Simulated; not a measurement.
# NaGeCl3 (built on the sites of a database entry of CsGeBr3): phonons up a ladder of methods, part 2 of 3

Which level is worth its cost for the vibrations of NaGeCl3 (built on the sites of a database entry of CsGeBr3)?

DFT PBEsol, scalar-relativistic, plane waves, PAW (the session's first sound run).

So far. Step 4 (Tight relaxation): The forces vanish by symmetry and the pressure is 0.000 GPa, within the tolerances set. The cell now holds 27.03 Å³/atom.

The structure was built from a prototype and need not be the compound's stable phase.

**5. Phonons at this level, cutoff 420 eV, level PBEsol, PAW**

Phonons at the base level, against which the other rungs are read.

Contents of input.yaml:

```yaml
crystal:
  lattice:
    - [5.1317725211, 0.0, 0.0]
    - [0.0, 5.1317725211, 0.0]
    - [0.0, 0.0, 5.1317725211]
  atoms:
    - { symbol: Na, position: [0.0, 0.0, 0.0] }
    - { symbol: Ge, position: [0.5, 0.5, 0.5] }
    - { symbol: Cl, position: [0.5, 0.5, 0.0] }
    - { symbol: Cl, position: [0.5, 0.0, 0.5] }
    - { symbol: Cl, position: [0.0, 0.5, 0.5] }
kpoints:
  mp_grid: { grid: [6, 6, 6] }
hamiltonian:
  xc: pbesol
scf:
  occupations: { method: fixed }
output:
  eigenvalues: true
phonons:
  method: dfpt
  dielectric: true
  rigid_motions: translations
```

The run is started by

```sh
$ dft run input.yaml --threads 8 --pin off --max-ram 14336MiB --backend cpu --events-out ev --progress --plain --runs-dir out
```

Numbers of over 12 decimals in the logs are rounded to 6 here.

The program printed:

```text
[...]
Crystal: 5 atoms, lattice volume = 135.146 Å³
Basis set: ecut = 420 eV, 2601 PW (Γ), exchange–correlation on 72×72×72 points (8 copies of the dense FFT grid, shifted against one another)
Bands: 27, of which v1, the nominal top of the filled ones, is band 22 counted from 1 (21 counted from 0)
Symmetry: 48 space group operations
k-points: 80 of 216 (irreducible under 2 space group operations, time reversal used)
[...]
SCF iter   1: F=—  HF=-8917.146587 eV  |F-HF|=—  |Δ(HF+E_count)|=         —  Δρ=2.60e-3  dr2=1.06e-2  ethr=1.77e-3  ⟨swp⟩=4.8  Hψ=8051  notcnv=0  defer=183
[...]
SCF iter  10: F=-8917.139934 eV  HF=-8917.139934 eV  |F-HF|=7.28e-12  |Δ(HF+E_count)|=  3.00e-10  Δρ=5.41e-8  dr2=4.40e-12  ethr=1.00e-12  ⟨swp⟩=12.2  Hψ=12355  notcnv=0
SCF 1 converged in 10 iterations: F = -8917.139934 eV  dr2 = 4.40e-12
[...]
NSCF: frozen V_eff on 6 k-points
DFPT response loops at Γ: preconditioner auto → none (the input reference at scf.mixing.eps_inf says where Resta's filter doesn't serve); β = 0.50; Broyden in place of MSR1
── the response to a field inside a basis, on 8×8×8 k-points: an SCF that follows is theirs, and a resumed run solves both again ──
Bands: 23, of which v1, the nominal top of the filled ones, is band 22 counted from 1 (21 counted from 0)
k-points: 20
[...]
Eigensolver: Dense (20 Hₖ)
SCF iter   1: F=—  HF=-8917.132883 eV  |F-HF|=—  |Δ(HF+E_count)|=         —  Δρ=2.79e-4  dr2=8.26e-5  ethr=1.00e-1
[...]
SCF iter   5: F=-8917.132865 eV  HF=-8917.132865 eV  |F-HF|=9.09e-10  |Δ(HF+E_count)|=   3.43e-8  Δρ=3.02e-6  dr2=2.61e-8  ethr=3.03e-10
SCF 1 converged in 5 iterations: F = -8917.132865 eV  dr2 = 2.61e-8
[...]
WARN: field response: ε∞ stands inside a basis, on 8×8×8 points; the force constants stand on the 6×6×6 k-mesh, whose period is 7.76 times the interband length at k = (-0.5000, -0.5000, -0.5000), direct gap 0.361 eV, under 14: take them and everything formed from them as unconverged, and compare with a denser kpoints.mp_grid
SCF converged after 10 iterations
Free energy (F): -8917.139934 eV
[...]
Internal energy: -8917.139934 eV  (E = F + TS)
E sigma→0 (E₀):  -8917.139934 eV
Fermi energy:    4.558394 eV
[...]
--- Band table (eV; the first three rows and the last of 80) ---
  k-point 0: bands = [... 18 lower, 0.7072, 0.7881, 0.7881, 0.7881, 5.4204, 9.4726, 9.4726, 9.4818, ... 1 higher]
  k-point 1: bands = [... 18 lower, 0.6640, 0.7651, 0.7651, 0.8284, 5.7173, 9.0287, 9.2767, 9.4144, ... 1 higher]
  k-point 2: bands = [... 18 lower, 0.5804, 0.7638, 0.7638, 1.3674, 6.4483, 7.1180, 8.5864, 9.4073, ... 1 higher]
  k-point 79: bands = [... 18 lower, 1.3598, 1.3598, 1.3598, 4.5584, 4.9194, 4.9194, 4.9194, 6.3895, ... 1 higher]
--- Phonons (Γ-DFPT): 4 representative perturbations + reference, on 80 of 216 k-points (Σ response iterations 12) ---
  k mesh reduced under 2 symmetry operations, with k and −k counted as one. Each operation leaves every solved perturbation unchanged. A smaller set is not considered because the run solves the response to a homogeneous field
  ASR residual: 2.394e-5 → 0.000e0 eV/Å²; symmetrization residual: 3.444e-6 eV/Å²
  ASR residual per site (eV/Å²): 9.09e-6 1.35e-5 2.39e-5 2.39e-5 2.39e-5
  Γ frequencies (cm⁻¹): -90.60 -90.60 -90.60 -45.97 -45.97 -45.97 0.00 0.00 0.00 26.85 26.85 26.85 91.47 91.47 91.47
  ε∞ (high-frequency dielectric tensor):
        7.441756    -0.000000     0.000000
       -0.000000     7.441756     0.000000
        0.000000     0.000000     7.441756
  softest optical mode at Γ: -90.60 cm⁻¹; the repairs (sum rule, projections) moved no ω² at Γ by more than (0.89 cm⁻¹)²
  Born effective charges Z* (e; rows j = field, columns β = displacement):
    site 0:
         1.31109   -0.00000    0.00000
        -0.00000    1.31109    0.00000
         0.00000    0.00000    1.31109
    site 1:
         5.04423    0.00000   -0.00000
         0.00000    5.04423    0.00000
         0.00000    0.00000    5.04423
    site 2:
        -0.54799   -0.00000    0.00000
         0.00000   -0.54799    0.00000
         0.00000    0.00000   -5.25934
    site 3:
        -0.54799    0.00000    0.00000
        -0.00000   -5.25934    0.00000
         0.00000    0.00000   -0.54799
    site 4:
        -5.25934   -0.00000    0.00000
        -0.00000   -0.54799    0.00000
         0.00000    0.00000   -0.54799
  Z* charge neutrality: 5.836e-3 e pre-enforcement
  solved inside a basis spanned on kpoints, on 8×8×8 k-points transformed towards the longest dipole: ε∞ is read to err by 3.4e-2, Z* by 6.1e-2 e (field_mesh: kpoints solves on kpoints); Z* is corrected for what the basis lacks
  optical modes at Γ without the LO–TO term, one row a degenerate level:
      ω (cm⁻¹)  modes    IR ((D/Å)²/amu)
        -90.60      3             8.1354
        -45.97      3            76.3878
         26.85      3             0.0000
         91.47      3             0.0759
  optical modes at Γ + LO–TO along q̂ = [1.0000, 0.0000, 0.0000]:
      ω (cm⁻¹)  modes    IR ((D/Å)²/amu)
        -90.60      2             5.4236
        -87.59      1             0.0217
        -45.97      2            50.9252
         26.85      3             0.0000
         91.40      1             0.0012
         91.47      2             0.0506
        239.09      1            28.1767
  optical modes at Γ + LO–TO along q̂ = [0.0000, 1.0000, 0.0000]:
      ω (cm⁻¹)  modes    IR ((D/Å)²/amu)
        -90.60      2             5.4236
        -87.59      1             0.0217
        -45.97      2            50.9252
         26.85      3             0.0000
         91.40      1             0.0012
         91.47      2             0.0506
        239.09      1            28.1767
  optical modes at Γ + LO–TO along q̂ = [0.0000, 0.0000, 1.0000]:
      ω (cm⁻¹)  modes    IR ((D/Å)²/amu)
        -90.60      2             5.4236
        -87.59      1             0.0217
        -45.97      2            50.9252
         26.85      3             0.0000
         91.40      1             0.0012
         91.47      2             0.0506
        239.09      1            28.1767
```

The job ended after 26 s (8 threads of Arm Neoverse V2, shared host; peak memory 1.5 GiB; 3 min of CPU time).

Reading the cycles: dr2 is the Hartree energy of the density residual (eV), the measure of convergence; HF is the Harris–Foulkes estimate of the energy, which meets the free energy F at convergence.

This step gave:

```
sum-rule residual before enforcement                    : 2.39e-5 eV/Å²
miss of the charge sum rule                             : 0.005836 e
estimated error of the dielectric tensor                : 0.03448
estimated error of the Born charges                     : 0.06137 e
point group                                             : m-3m
highest optical mode at the zone centre (no LO-TO term) : 91.47 cm⁻¹
lowest optical zone-centre mode                         : -90.6 cm⁻¹
mean high-frequency dielectric constant                 : 7.442
largest Born charge (third of the trace)                : 5.044 e
top of the zone-centre spectrum with the field          : 239.1 cm⁻¹
```

Without the LO-TO term. Patterns of degenerate modes are one choice out of their space. Modes at Γ, with each element's share of the kinetic energy (negative means imaginary):

```csv
mode,frequency (cm⁻¹),symmetry,Na %,Ge %,Cl %
1,-90.6,T1u,80,0,20
2,-90.6,T1u,80,0,20
3,-90.6,T1u,80,0,20
4,-46.0,T1u,0,35,65
5,-46.0,T1u,0,35,65
6,-46.0,T1u,0,35,65
7,0.0,acoustic,11,36,53
8,0.0,acoustic,11,36,53
9,0.0,acoustic,11,36,53
10,26.9,T2u,0,0,100
11,26.9,T2u,0,0,100
12,26.9,T2u,0,0,100
13,91.5,T1u,8,29,62
14,91.5,T1u,8,29,62
15,91.5,T1u,8,29,62
```

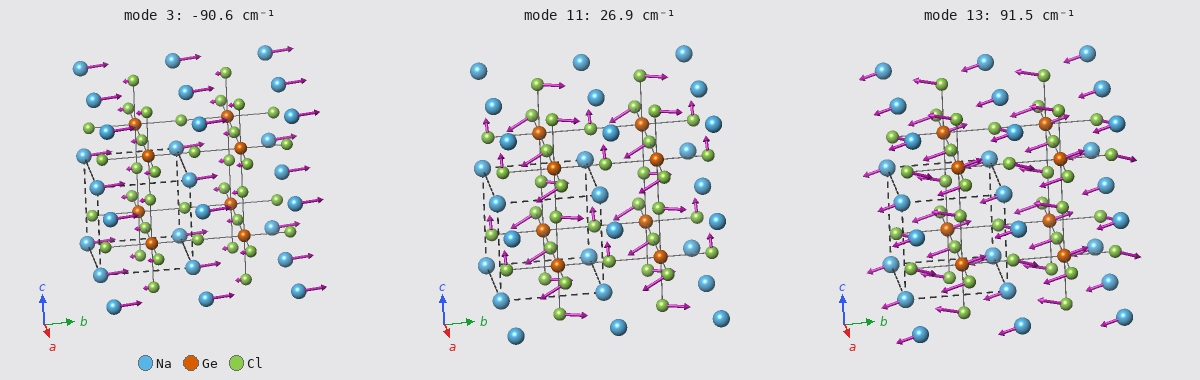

Displacement patterns of modes 3, 11 and 13 at Γ; arrows are exaggerated. 2×2×2 cells are drawn. Some periodic images of atoms are drawn too.

Optical modes at the zone centre, without and with the macroscopic field of the longitudinal modes; each column is sorted by frequency, so a row need not hold one and the same mode. Modes with and without the field, by row:

```csv
rank among optical modes,no field (cm⁻¹),"q along (1, 0, 0) (cm⁻¹)"
1,-90.6,-90.6
2,-90.6,-90.6
3,-90.6,-87.6
4,-46,-46
5,-46,-46
6,-46,26.9
7,26.9,26.9
8,26.9,26.9
9,26.9,91.4
10,91.5,91.5
11,91.5,91.5
12,91.5,239.1
```

High-frequency dielectric tensor:

```
7.44 0.00 0.00
0.00 7.44 0.00
0.00 0.00 7.44
```

Born charge (rows field, columns displacement) (e), principal values of the symmetric part by kind of site:

```csv
atom,atoms with these values,low,middle,high,mean
Na1,1,1.31,1.31,1.31,1.31
Ge2,1,5.04,5.04,5.04,5.04
Cl3,3,-5.26,-0.55,-0.55,-2.12
```

In full for Ge2:

```
5.04 0.00 0.00
0.00 5.04 0.00
0.00 0.00 5.04
```

Transverse modes; imaginary modes are left out. Infrared lines, with heights relative to the strongest:

```csv
position (cm⁻¹),label,relative intensity
27,T2u,0.0
92,T1u,100
```

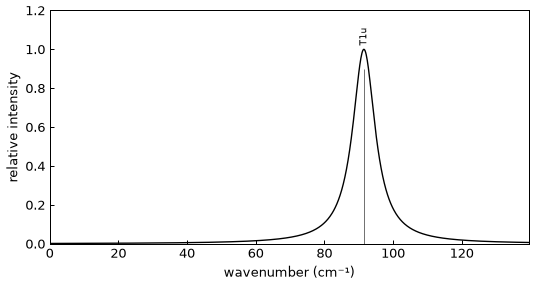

The infrared spectrum, broadened with Lorentzians of width 8 cm⁻¹; bars mark the lines.

Acoustic zeros apart, the lowest mode solved is imaginary, 90.6i cm⁻¹, so the energy falls along it.

The log warns of the k mesh: “the force constants stand on the 6×6×6 k-mesh, whose period is 7.76 times the interband length at k = (-0.5000, -0.5000, -0.5000), direct gap 0.361 eV, under 14: take them and everything formed from them as unconverged”.

**6. Relaxation at the next level, cutoff 420 eV, level LDA, PAW**

LDA is the simplest rung. It overbinds, so a smaller cell is to be expected. The cell is relaxed at this level first, starting from the base cell; the level goes from PBEsol, PAW to LDA, PAW.

This step: DFT LDA, scalar-relativistic, plane waves, PAW.

input.yaml, the sections that differ from step 5:

```yaml
hamiltonian:
  xc: lda
output:
  forces: true
  stress: true
  eigenvalues: true
relax:
  adjacent_minimum: "off"
  f_tol: 0.001
  max_steps: 60
  cell: { stress_tol: 0.01 }
# crystal, kpoints, scf: as in step 5
# phonons: removed
```

The program printed:

```text
[...]
Crystal: 5 atoms, lattice volume = 135.146 Å³
Basis set: ecut = 420 eV, 2601 PW (Γ)
Bands: 27, of which v1, the nominal top of the filled ones, is band 22 counted from 1 (21 counted from 0)
Symmetry: 48 space group operations
[...]
k-points: 20 of 216
[...]
--- Relaxed structure (4 steps of the walk, 4 accepted, 1 SCFs on fresh bases) ---
[...]
cell:  # Å, volume = 129.3463 Å³
    - [5.057292, 0, 0]
    - [0, 5.057292, 0]
    - [0, 0, 5.057292]
  atoms:
    - { symbol: Na, position: [0, 0, 0] }
    - { symbol: Ge, position: [0.500000, 0.500000, 0.500000] }
    - { symbol: Cl, position: [0.500000, 0.500000, 0] }
    - { symbol: Cl, position: [0.500000, 0, 0.500000] }
    - { symbol: Cl, position: [0, 0.500000, 0.500000] }
[key lines of the parts left out:]
SCF converged after 7 iterations
Free energy (F): -8819.724754 eV
Fermi energy:    5.006528 eV
P = ⅓ Tr σ = 0.0019 GPa (0.019 kbar)
```

The job ended after 2.9 s (8 threads; peak memory 0.53 GiB; 19 s of CPU time).

Step by step:

```csv
step,energy less that of the first step (eV),largest force component (eV/Å),pressure (GPa),volume (Å³)
1,0.0000,0.0000,-1.33,135.15
2,-0.0220,0.0000,-0.49,131.34
3,-0.0252,0.0000,0.03,129.21
4,-0.0252,0.0000,0.00,129.35
5*,-0.0249,0.0000,0.00,129.35
```

Relaxation steps marked * repeat the geometry before them on a plane-wave basis chosen anew for their cell, so energy and pressure can jump there.

The run keeps the 48 symmetry operations that it works with, so distortions that break them were not tested.

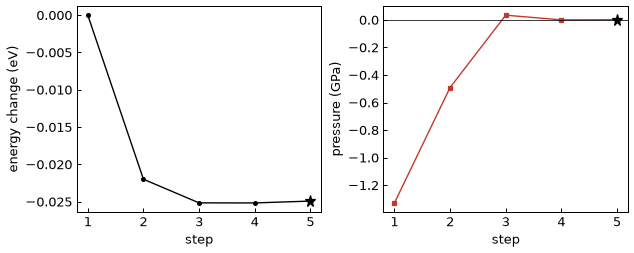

Energy and pressure along the relaxation. Stars mark steps on a basis chosen anew.

```csv
"conventional cell, symmetrised",before,after,change
a (Å),5.132,5.057,-1.5 %
b (Å),5.132,5.057,-1.5 %
c (Å),5.132,5.057,-1.5 %
volume (Å³/atom),27.03,25.87,-4.3 %
```

The relaxed structure:

```cif
data_structure
_symmetry_space_group_name_H-M 'P 1'
_symmetry_Int_Tables_number 1
_cell_length_a 5.0573
_cell_length_b 5.0573
_cell_length_c 5.0573
_cell_angle_alpha 90.000
_cell_angle_beta 90.000
_cell_angle_gamma 90.000
_cell_volume 129.35
loop_
_atom_site_label
_atom_site_type_symbol
_atom_site_fract_x
_atom_site_fract_y
_atom_site_fract_z
_atom_site_occupancy
Na1 Na 0.00000 0.00000 0.00000 1
Ge2 Ge 0.50000 0.50000 0.50000 1
Cl3 Cl 0.50000 0.50000 0.00000 1
Cl4 Cl 0.50000 0.00000 0.50000 1
Cl5 Cl 0.00000 0.50000 0.50000 1
```

Numbers from this step:

```
pressure           : 0.001942 GPa
gap on the k-mesh  : 0.1219 eV
volume per atom    : 25.87 Å³
direct gap on mesh : 0.1219 eV
```

The volume is 25.87 Å³/atom, -4.3 % against the base level.

The cell shrank by 4.3 % in volume.

**7. Phonons at this level, cutoff 420 eV, level LDA, PAW**

Phonons at this level's own cell.

Contents of input.yaml:

```yaml
crystal:
  lattice:
    - [5.0572919764, 0.0, 0.0]
    - [0.0, 5.0572919764, 0.0]
    - [0.0, 0.0, 5.0572919764]
  atoms:
    - { symbol: Na, position: [0.0, 0.0, 0.0] }
    - { symbol: Ge, position: [0.5, 0.5, 0.5] }
    - { symbol: Cl, position: [0.5, 0.5, 0.0] }
    - { symbol: Cl, position: [0.5, 0.0, 0.5] }
    - { symbol: Cl, position: [0.0, 0.5, 0.5] }
kpoints:
  mp_grid: { grid: [6, 6, 6] }
hamiltonian:
  xc: lda
scf:
  occupations: { method: fixed }
output:
  eigenvalues: true
phonons:
  method: dfpt
```

The program printed:

```text
zone centre: on kpoints.mp_grid the ground state, and the responses unless they are solved on pairs of k-points, stand on 64 of the mesh's 216 k-points, reduced under 8 symmetry operations, with k and −k counted as one. Each operation leaves every solved displacement unchanged or reverses it
[...]
Crystal: 5 atoms, lattice volume = 129.346 Å³
[...]
k-point 2: bands = [... 18 lower, 0.6906, 0.9012, 0.9012, 1.5793, 6.4364, 7.4457, 8.6017, 9.6932, ... 1 higher]
  k-point 63: bands = [... 18 lower, 1.5518, 1.5518, 1.5518, 5.0065, 5.1284, 5.1284, 5.1284, 6.2913, ... 1 higher]
[...]
ASR residual: 9.802e-6 → 0.000e0 eV/Å²; symmetrization residual: 5.142e-6 eV/Å²
  ASR residual per site (eV/Å²): 9.80e-6 4.77e-6 5.47e-6 5.47e-6 5.47e-6
[...]
non-analytic LO–TO correction: not included (Born effective charges unavailable; polar crystals: no LO–TO splitting at Γ)
[key lines of the parts left out:]
SCF converged after 10 iterations
Free energy (F): -8819.724756 eV
Fermi energy:    5.006527 eV
```

It took 11 s on 8 threads; peak memory 1.1 GiB.

The highest optical mode at the zone centre (no LO-TO term) is 77.3 cm⁻¹, -14.2 cm⁻¹ against the base run, at a volume -4.3 % from the base. Acoustic zeros apart, the lowest mode solved is imaginary, 101.5i cm⁻¹, so the energy falls along it.

**8. Relaxation at the next level, cutoff 420 eV, level PBE, PAW**

PBE is the common GGA; it tends to give cells a little large. The cell is relaxed at this level first, starting from the base cell; the level goes from PBEsol, PAW to PBE, PAW.

This step: DFT PBE, scalar-relativistic, plane waves, PAW.

Contents of input.yaml:

```yaml
crystal:
  lattice:
    - [5.1317725211, 0.0, 0.0]
    - [0.0, 5.1317725211, 0.0]
    - [0.0, 0.0, 5.1317725211]
  atoms:
    - { symbol: Na, position: [0.0, 0.0, 0.0] }
    - { symbol: Ge, position: [0.5, 0.5, 0.5] }
    - { symbol: Cl, position: [0.5, 0.5, 0.0] }
    - { symbol: Cl, position: [0.5, 0.0, 0.5] }
    - { symbol: Cl, position: [0.0, 0.5, 0.5] }
kpoints:
  mp_grid: { grid: [6, 6, 6] }
hamiltonian:
  xc: pbe
scf:
  occupations: { method: fixed }
output:
  forces: true
  stress: true
  eigenvalues: true
relax:
  adjacent_minimum: "off"
  f_tol: 0.001
  max_steps: 60
  cell: { stress_tol: 0.01 }
```

The program printed:

```text
[...]
Crystal: 5 atoms, lattice volume = 135.146 Å³
Basis set: ecut = 420 eV, 2601 PW (Γ), exchange–correlation on 72×72×72 points (8 copies of the dense FFT grid, shifted against one another)
Bands: 27, of which v1, the nominal top of the filled ones, is band 22 counted from 1 (21 counted from 0)
Symmetry: 48 space group operations
[...]
k-points: 20 of 216
[...]
--- Relaxed structure (4 steps of the walk, 4 accepted, 1 SCFs on fresh bases) ---
[...]
cell:  # Å, volume = 142.7345 Å³
    - [5.226084, 0, 0]
    - [0, 5.226084, 0]
    - [0, 0, 5.226084]
  atoms:
    - { symbol: Na, position: [0, 0, 0] }
    - { symbol: Ge, position: [0.5, 0.5, 0.5] }
    - { symbol: Cl, position: [0.5, 0.5, 0] }
    - { symbol: Cl, position: [0.5, 0, 0.5] }
    - { symbol: Cl, position: [0, 0.5, 0.5] }
[key lines of the parts left out:]
SCF converged after 10 iterations
Free energy (F): -9025.270811 eV
Fermi energy:    3.752856 eV
P = ⅓ Tr σ = 0.0018 GPa (0.018 kbar)
```

Wall time 3.1 s (8 threads); peak memory 0.55 GiB; 21 s of CPU time.

Relaxation path:

```csv
step,energy less that of the first step (eV),largest force component (eV/Å),pressure (GPa),volume (Å³)
1,0.0000,0.0000,1.64,135.15
2,-0.0320,0.0000,0.56,139.93
3,-0.0367,0.0000,0.04,142.52
4,-0.0367,0.0000,0.00,142.73
5*,-0.0370,0.0000,0.00,142.73
```

Relaxation steps marked * repeat the geometry before them on a plane-wave basis chosen anew for their cell, so energy and pressure can jump there.

The run keeps the 48 symmetry operations that it works with, so distortions that break them were not tested.

```csv
"conventional cell, symmetrised",before,after,change
a (Å),5.132,5.226,+1.8 %
b (Å),5.132,5.226,+1.8 %
c (Å),5.132,5.226,+1.8 %
volume (Å³/atom),27.03,28.55,+5.6 %
```

The volume is 28.55 Å³/atom, +5.6 % against the base level.

The cell grew by 5.6 % in volume.

**9. Phonons at this level, cutoff 420 eV, level PBE, PAW**

Phonons at this level's own cell.

Contents of input.yaml:

```yaml
crystal:
  lattice:
    - [5.2260835459, 0.0, 0.0]
    - [0.0, 5.2260835459, 0.0]
    - [0.0, 0.0, 5.2260835459]
  atoms:
    - { symbol: Na, position: [0.0, 0.0, 0.0] }
    - { symbol: Ge, position: [0.5, 0.5, 0.5] }
    - { symbol: Cl, position: [0.5, 0.5, 0.0] }
    - { symbol: Cl, position: [0.5, 0.0, 0.5] }
    - { symbol: Cl, position: [0.0, 0.5, 0.5] }
kpoints:
  mp_grid: { grid: [6, 6, 6] }
hamiltonian:
  xc: pbe
scf:
  occupations: { method: fixed }
output:
  eigenvalues: true
phonons:
  method: dfpt
  dielectric: true
  rigid_motions: translations
```

The program printed:

```text
[...]
Crystal: 5 atoms, lattice volume = 142.735 Å³
Basis set: ecut = 420 eV, 2801 PW (Γ), exchange–correlation on 72×72×72 points (8 copies of the dense FFT grid, shifted against one another)
Bands: 27, of which v1, the nominal top of the filled ones, is band 22 counted from 1 (21 counted from 0)
Symmetry: 48 space group operations
k-points: 80 of 216 (irreducible under 2 space group operations, time reversal used)
[...]
optical modes at Γ + LO–TO along q̂ = [1.0000, 0.0000, 0.0000]:
      ω (cm⁻¹)  modes    IR ((D/Å)²/amu)
[...]
optical modes at Γ + LO–TO along q̂ = [0.0000, 1.0000, 0.0000]:
      ω (cm⁻¹)  modes    IR ((D/Å)²/amu)
[...]
optical modes at Γ + LO–TO along q̂ = [0.0000, 0.0000, 1.0000]:
      ω (cm⁻¹)  modes    IR ((D/Å)²/amu)
[...]
22.32      3             0.0000
         98.16      1             0.0209
         98.88      2             0.2911
        239.86      1            25.7525
[key lines of the parts left out:]
SCF converged after 9 iterations
Free energy (F): -9025.270811 eV
Fermi energy:    3.752852 eV
```

It took 26 s on 8 threads; peak memory 1.6 GiB; 3.1 min of CPU time.

The highest optical mode at the zone centre (no LO-TO term) is 98.9 cm⁻¹, +7.4 cm⁻¹ against the base run, at a volume +5.6 % from the base. Acoustic zeros apart, the lowest mode solved is imaginary, 93.8i cm⁻¹, so the energy falls along it.

The log warns of the k mesh: “the force constants stand on the 6×6×6 k-mesh, whose period is 8.62 times the interband length at k = (-0.5000, -0.5000, -0.5000), direct gap 0.778 eV, under 14: take them and everything formed from them as unconverged”.

(Continued in part 3 of 3.)

[Logs are printed without paths, hosts, clocks, repeated set-up lines and the standing remarks that a program may print on its own settings, such as how far it seeks lower states.]

[Hosts, paths, dates, database ids (printed as entryN), source tags and the programs' standing remarks are cut or masked in the printed files.]
